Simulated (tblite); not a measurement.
# Geometry relaxation of C3H9FOSi2

- system: C3H9FOSi2, SMILES C=CC[Si@@H](F)O[SiH3]
- method: GFN2-xTB geometry optimisation, gas phase (tblite 0.8.0)

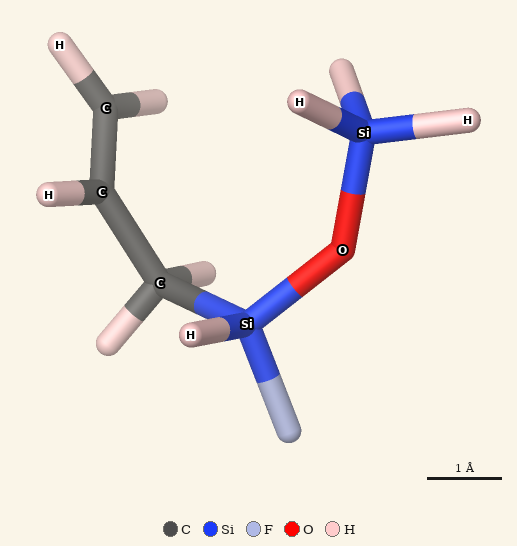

Figure 1. The structure as given in the input (stick view, seen at a tilt).

## Key numbers

| quantity | value |
| --- | --- |
| outcome | converged |
| total energy | −637.0993 eV |
| hardware | 1 CPU thread, shared host |
| wall time | 1.1 s |
| peak memory | 0.19 GiB |

## The input
```
{"job": {"xc": "GFN2-xTB", "basis": "xTB", "kind": "relax"}, "charge": 0, "multiplicity": 1}
C      2.193100    -0.930500    -0.047500
C      1.492100    -0.108800     0.755000
C      0.907500     1.197300     0.334100
Si    -0.972300     1.346400     0.474100
F     -1.369500     2.866500     0.206000
O     -1.820600     0.392500    -0.582100
Si    -1.945900    -1.197400    -0.992000
H      2.351900    -0.687900    -1.090400
H      2.614300    -1.858600     0.327200
H      1.379400    -0.395100     1.816200
H      1.171400     1.421100    -0.708800
H      1.343700     1.987500     0.946300
H     -1.395200     1.006400     1.877800
H     -2.067100    -2.021800     0.238200
H     -0.743200    -1.609900    -1.739600
H     -3.147200    -1.398800    -1.826100
```

The first line tells a small driver script what to run in tblite; the rest is the geometry in Å.

Launch command:
```bash
OMP_NUM_THREADS=1 python <driver script> task.json out
```

## What the program printed
```
step      E/eV     max force
  0    -636.84088    1.642
  1    -636.90821    1.002
  2    -636.94019    0.578
  3    -636.95832    0.450
  4    -636.97991    0.380
  5    -636.99190    0.300
  6    -637.00644    0.249
  7    -637.01726    0.327
  8    -637.02550    0.288
  9    -637.02918    0.152
 10    -637.03168    0.113
 11    -637.03461    0.162
 12    -637.03853    0.233
 13    -637.04212    0.200
 14    -637.04470    0.105
 15    -637.04666    0.100
 16    -637.04878    0.135
 17    -637.05089    0.143
 18    -637.05238    0.080
 19    -637.05348    0.103
 20    -637.05481    0.126
 21    -637.05662    0.128
 22    -637.05858    0.118
 23    -637.06027    0.097
 24    -637.06178    0.112
 25    -637.06340    0.114
 26    -637.06515    0.124
 27    -637.06672    0.099
 28    -637.06796    0.101
 29    -637.06902    0.097
 30    -637.07004    0.088
 31    -637.07092    0.072
 32    -637.07165    0.070
 33    -637.07242    0.091
 34    -637.07331    0.105
 35    -637.07426    0.077
 36    -637.07523    0.075
 37    -637.07623    0.082
 38    -637.07722    0.091
 39    -637.07805    0.078
 40    -637.07861    0.047
 41    -637.07903    0.048
 42    -637.07946    0.064
 43    -637.07994    0.100
 44    -637.08042    0.059
 45    -637.08091    0.042
 46    -637.08114    0.051
 47    -637.08164    0.050
 48    -637.08195    0.040
 49    -637.08216    0.029
 50    -637.08236    0.045
 51    -637.08266    0.069
 52    -637.08301    0.070
 53    -637.08336    0.048
 54    -637.08366    0.053
 55    -637.08398    0.051
 56    -637.08430    0.064
 57    -637.08451    0.070
 58    -637.08473    0.033
 59    -637.08483    0.021
 60    -637.08490    0.031
 61    -637.08507    0.051
 62    -637.08524    0.053
 63    -637.08537    0.032
 64    -637.08543    0.013
 65    -637.08545    0.014
 66    -637.08548    0.017
 67    -637.08551    0.014
 68    -637.08554    0.011
 69    -637.08555    0.008
 70    -637.08557    0.008
 71    -637.08558    0.008
 72    -637.08559    0.008
 73    -637.08560    0.007
 74    -637.08561    0.007
 75    -637.08562    0.010
 76    -637.08563    0.012
 77    -637.08565    0.010
 78    -637.08566    0.009
 79    -637.08567    0.008
 80    -637.08568    0.010
 81    -637.08570    0.013
 82    -637.08572    0.015
 83    -637.08576    0.016
 84    -637.08579    0.014
 85    -637.08582    0.014
 86    -637.08585    0.016
 87    -637.08589    0.018
 88    -637.08596    0.028
 89    -637.08607    0.036
 90    -637.08619    0.035
 91    -637.08631    0.030
 92    -637.08644    0.032
 93    -637.08659    0.033
 94    -637.08675    0.035
 95    -637.08690    0.033
 96    -637.08701    0.037
 97    -637.08713    0.025
 98    -637.08726    0.024
 99    -637.08735    0.017
100    -637.08740    0.016
101    -637.08742    0.014
102    -637.08746    0.017
103    -637.08749    0.016
104    -637.08753    0.013
105    -637.08755    0.012
106    -637.08758    0.013
107    -637.08762    0.015
108    -637.08768    0.019
109    -637.08777    0.031
110    -637.08790    0.038
111    -637.08809    0.045
112    -637.08826    0.061
113    -637.08871    0.066
114    -637.08918    0.053
115    -637.08993    0.078
116    -637.08970    0.083
117    -637.09037    0.038
118    -637.09063    0.053
119    -637.09097    0.046
120    -637.09196    0.051
121    -637.09235    0.053
122    -637.09290    0.097
123    -637.09255    0.110
124    -637.09388    0.048
125    -637.09437    0.043
126    -637.09554    0.055
127    -637.09580    0.057
128    -637.09608    0.038
129    -637.09647    0.032
130    -637.09656    0.031
131    -637.09668    0.022
132    -637.09677    0.020
133    -637.09681    0.018
134    -637.09685    0.018
135    -637.09689    0.019
136    -637.09693    0.018
137    -637.09695    0.014
138    -637.09698    0.014
139    -637.09701    0.015
140    -637.09704    0.018
141    -637.09706    0.017
142    -637.09710    0.015
143    -637.09714    0.019
144    -637.09719    0.020
145    -637.09724    0.022
146    -637.09728    0.017
147    -637.09732    0.018
148    -637.09736    0.018
149    -637.09740    0.016
150    -637.09742    0.014
151    -637.09745    0.010
152    -637.09746    0.009
153    -637.09748    0.009
154    -637.09751    0.011
155    -637.09753    0.014
156    -637.09756    0.014
157    -637.09759    0.012
158    -637.09761    0.012
159    -637.09763    0.011
160    -637.09766    0.013
161    -637.09769    0.013
162    -637.09773    0.011
163    -637.09776    0.015
164    -637.09779    0.016
165    -637.09781    0.012
166    -637.09783    0.011
167    -637.09785    0.012
168    -637.09787    0.014
169    -637.09790    0.017
170    -637.09793    0.013
171    -637.09795    0.012
172    -637.09798    0.011
173    -637.09800    0.011
174    -637.09803    0.013
175    -637.09807    0.015
176    -637.09811    0.019
177    -637.09816    0.024
178    -637.09824    0.028
179    -637.09836    0.027
180    -637.09847    0.023
181    -637.09855    0.022
182    -637.09861    0.019
183    -637.09866    0.020
184    -637.09872    0.024
185    -637.09880    0.024
186    -637.09887    0.027
187    -637.09892    0.023
188    -637.09898    0.020
189    -637.09904    0.018
190    -637.09910    0.018
191    -637.09914    0.015
192    -637.09917    0.015
193    -637.09919    0.016
194    -637.09922    0.011
195    -637.09924    0.013
196    -637.09925    0.010
197    -637.09926    0.006
198    -637.09926    0.005
199    -637.09927    0.006
200    -637.09927    0.006
201    -637.09927    0.004
202    -637.09927    0.002
```

## Trajectory as extended XYZ (Å, eV, eV/Å), 7 of the 12 frames kept, from step=0 to step=202
```
16
Properties=species:S:1:pos:R:3:forces:R:3 step=0 energy=-636.84088
C     2.1931   -0.9305   -0.0475   -0.7050   0.7230   0.7910
C     1.4921   -0.1088    0.7550    0.7690  -1.0050  -0.2970
C     0.9075    1.1973    0.3341    0.0510   0.0190  -0.3510
Si   -0.9723    1.3464    0.4741   -0.6980  -1.3580   0.6040
F    -1.3695    2.8665    0.2060   -0.1820   0.1470  -0.2070
O    -1.8206    0.3925   -0.5821    0.6010   0.2390   0.5950
Si   -1.9459   -1.1974   -0.9920   -0.0190  -0.3010   0.0630
H     2.3519   -0.6879   -1.0904    0.0010  -0.1140   0.1850
H     2.6143   -1.8586    0.3272   -0.1350   0.2960  -0.1950
H     1.3794   -0.3951    1.8162   -0.0660   0.3100  -0.6710
H     1.1714    1.4211   -0.7088    0.1820  -0.1400   0.1570
H     1.3437    1.9875    0.9463    0.0290   0.0380   0.0490
H    -1.3952    1.0064    1.8778    0.0480   0.2720  -0.8050
H    -2.0671   -2.0218    0.2382    0.0640   0.3250  -0.2600
H    -0.7432   -1.6099   -1.7396   -0.1450   0.1930   0.1460
H    -3.1472   -1.3988   -1.8261    0.2050   0.3540   0.1970
16
Properties=species:S:1:pos:R:3:forces:R:3 step=36 energy=-637.07523
C     2.1076   -0.9134   -0.0558    0.0090   0.0290   0.0010
C     1.5203   -0.0625    0.7660   -0.0460  -0.0040  -0.0060
C     0.9642    1.2619    0.3631   -0.0450  -0.0280   0.0070
Si   -0.9251    1.3004    0.5676   -0.0070   0.0050   0.0190
F    -1.4844    2.6882   -0.0292    0.0240  -0.0500  -0.0220
O    -1.6018    0.1406   -0.3124    0.0070   0.0240   0.0060
Si   -1.9060   -1.3021   -0.9987   -0.0100   0.0450   0.0090
H     2.2558   -0.6752   -1.0970    0.0000  -0.0260   0.0060
H     2.4778   -1.8703    0.2735   -0.0230   0.0370  -0.0090
H     1.3753   -0.3233    1.8065    0.0570   0.0070   0.0120
H     1.2223    1.4649   -0.6792    0.0330   0.0330   0.0400
H     1.4071    2.0497    0.9775    0.0000  -0.0410  -0.0330
H    -1.4372    1.2287    1.9241    0.0150   0.0020  -0.0250
H    -2.1027   -2.2421    0.1004    0.0060  -0.0390   0.0160
H    -0.7685   -1.6658   -1.8372    0.0510   0.0070   0.0070
H    -3.1125   -1.0708   -1.7808   -0.0700  -0.0010  -0.0280
16
Properties=species:S:1:pos:R:3:forces:R:3 step=73 energy=-637.08560
C     2.0542   -0.9141   -0.0724    0.0000   0.0040   0.0050
C     1.5636   -0.0426    0.7899   -0.0020   0.0040   0.0030
C     0.9804    1.2774    0.4183   -0.0030   0.0050  -0.0040
Si   -0.9142    1.2873    0.5754    0.0020  -0.0030  -0.0030
F    -1.4576    2.5495   -0.2670   -0.0010   0.0060   0.0020
O    -1.5592   -0.0193   -0.0932   -0.0010  -0.0030   0.0020
Si   -1.9106   -1.3202   -1.0030    0.0010  -0.0020  -0.0010
H     2.0870   -0.7053   -1.1293   -0.0010  -0.0040   0.0000
H     2.4488   -1.8661    0.2383    0.0000  -0.0020  -0.0020
H     1.5423   -0.2775    1.8462   -0.0010  -0.0030   0.0030
H     1.2546    1.5241   -0.6098   -0.0010  -0.0040  -0.0040
H     1.3967    2.0548    1.0614    0.0010  -0.0020   0.0010
H    -1.4757    1.4135    1.9056    0.0030   0.0000  -0.0010
H    -2.1281   -2.3963   -0.0394    0.0040  -0.0020  -0.0010
H    -0.7740   -1.5850   -1.8819    0.0020   0.0050   0.0000
H    -3.1157   -0.9712   -1.7505   -0.0030   0.0010   0.0010
16
Properties=species:S:1:pos:R:3:forces:R:3 step=110 energy=-637.08790
C     2.0192   -0.9712   -0.0094   -0.0270  -0.0120   0.0130
C     1.5327   -0.0531    0.8058    0.0350   0.0140  -0.0020
C     0.9560    1.2486    0.3661    0.0140   0.0080  -0.0010
Si   -0.9288    1.3002    0.5974    0.0040  -0.0110  -0.0210
F    -1.4808    2.5664   -0.2331    0.0000   0.0090   0.0040
O    -1.6214   -0.0015   -0.0355   -0.0100  -0.0020   0.0040
Si   -1.8593   -1.2681   -1.0296    0.0070  -0.0010  -0.0110
H     2.0489   -0.8257   -1.0772   -0.0070   0.0050   0.0140
H     2.4084   -1.9061    0.3549    0.0150  -0.0120  -0.0070
H     1.5218   -0.2285    1.8742   -0.0130   0.0010  -0.0150
H     1.1939    1.4178   -0.6868   -0.0020   0.0010   0.0040
H     1.4112    2.0595    0.9372    0.0020   0.0060   0.0060
H    -1.4346    1.4377    1.9470   -0.0150  -0.0030   0.0100
H    -1.8319   -2.4381   -0.1557    0.0020   0.0090   0.0000
H    -0.7822   -1.2929   -2.0166   -0.0030  -0.0110  -0.0110
H    -3.1609   -1.0359   -1.6502   -0.0010  -0.0010   0.0150
16
Properties=species:S:1:pos:R:3:forces:R:3 step=128 energy=-637.09608
C     1.9161   -1.0401    0.0931   -0.0200   0.0070  -0.0070
C     1.5383   -0.0323    0.8590    0.0030  -0.0300   0.0070
C     0.9698    1.2471    0.3522    0.0000   0.0050  -0.0010
Si   -0.9150    1.3087    0.5842    0.0110  -0.0080  -0.0020
F    -1.4506    2.6333   -0.1597   -0.0090   0.0170  -0.0130
O    -1.6148    0.0644   -0.1475   -0.0120  -0.0020  -0.0130
Si   -1.8089   -1.2324   -1.1105    0.0150  -0.0130  -0.0020
H     1.8588   -0.9880   -0.9822   -0.0010   0.0160   0.0130
H     2.3008   -1.9576    0.5026    0.0110  -0.0160   0.0190
H     1.6002   -0.1127    1.9368    0.0150  -0.0240  -0.0050
H     1.1993    1.3532   -0.7096   -0.0070   0.0130  -0.0350
H     1.4318    2.0859    0.8727    0.0040   0.0250   0.0230
H    -1.4336    1.3598    1.9355    0.0070   0.0040   0.0030
H    -1.3682   -2.3825   -0.3236    0.0030   0.0060  -0.0090
H    -0.9924   -1.0556   -2.3125   -0.0230   0.0060   0.0290
H    -3.2393   -1.2423   -1.4019    0.0030  -0.0070  -0.0080
16
Properties=species:S:1:pos:R:3:forces:R:3 step=165 energy=-637.09781
C     1.8668   -1.0662    0.1129    0.0010  -0.0030  -0.0020
C     1.5271   -0.0393    0.8707   -0.0020   0.0030   0.0000
C     0.9736    1.2447    0.3560   -0.0010   0.0080   0.0020
Si   -0.9124    1.3205    0.5744   -0.0030  -0.0010  -0.0030
F    -1.4365    2.6406   -0.1870    0.0010  -0.0020   0.0020
O    -1.6200    0.0740   -0.1476   -0.0070   0.0010  -0.0010
Si   -1.7785   -1.2209   -1.1208    0.0010  -0.0070   0.0050
H     1.7871   -1.0272   -0.9609    0.0040   0.0040  -0.0110
H     2.2433   -1.9842    0.5300    0.0000  -0.0070   0.0020
H     1.6119   -0.1085    1.9475    0.0020  -0.0020   0.0050
H     1.2083    1.3485   -0.7060    0.0020  -0.0010   0.0040
H     1.4363    2.0822    0.8794    0.0070   0.0020   0.0020
H    -1.4309    1.3885    1.9252   -0.0040   0.0010  -0.0080
H    -1.1891   -2.3477   -0.4018    0.0010   0.0000   0.0040
H    -1.0740   -0.9536   -2.3734    0.0040   0.0050  -0.0030
H    -3.2205   -1.3425   -1.3099   -0.0050   0.0000   0.0020
16
Properties=species:S:1:pos:R:3:forces:R:3 step=202 energy=-637.09927
C     1.8636   -1.0436    0.0318   -0.0010  -0.0010   0.0000
C     1.4853   -0.0753    0.8466    0.0000   0.0000   0.0000
C     0.9772    1.2525    0.4013   -0.0010   0.0000   0.0000
Si   -0.9157    1.3546    0.5449   -0.0010   0.0000   0.0000
F    -1.3922    2.6617   -0.2678   -0.0010  -0.0010   0.0010
O    -1.6181    0.1024   -0.1717    0.0020   0.0000   0.0000
Si   -1.7598   -1.2527   -1.0622   -0.0010   0.0010   0.0010
H     1.8556   -0.9173   -1.0384    0.0010   0.0000   0.0000
H     2.2043   -1.9974    0.3966    0.0010  -0.0010   0.0000
H     1.5011   -0.2305    1.9177    0.0000   0.0000   0.0010
H     1.2611    1.4250   -0.6393    0.0000   0.0000  -0.0010
H     1.4326    2.0416    1.0012    0.0000   0.0010   0.0010
H    -1.4831    1.4659    1.8732    0.0000   0.0000  -0.0020
H    -1.1731   -2.3326   -0.2723    0.0000   0.0000   0.0010
H    -1.0457   -1.0528   -2.3216    0.0000   0.0010   0.0000
H    -3.2006   -1.3927   -1.2514    0.0000   0.0000   0.0000
```

Hardware used: one thread of Arm Neoverse V2. The machine was shared with other jobs.
